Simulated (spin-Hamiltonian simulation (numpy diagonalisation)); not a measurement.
# EPR of Ag²⁺ as the crystal turns

Each point is a computed resonance of Ag²⁺ at 9.5 GHz for one direction of the field in the zx plane; larger points absorb more strongly. Spin S = 1/2; g⊥ = 2.0529 and g∥ = 2.4061. Nuclei are left out.

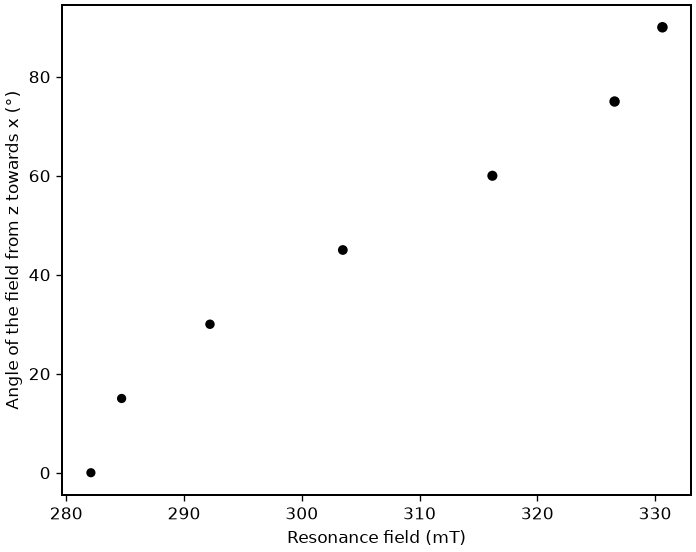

A spin 1/2 has one line at each angle. It sits at 282.1 mT with the field along z and at 330.6 mT along x, which gives g = 2.406 and 2.053 by hν = g μ_B B. In between g follows g² = gz² cos²θ + gx² sin²θ.
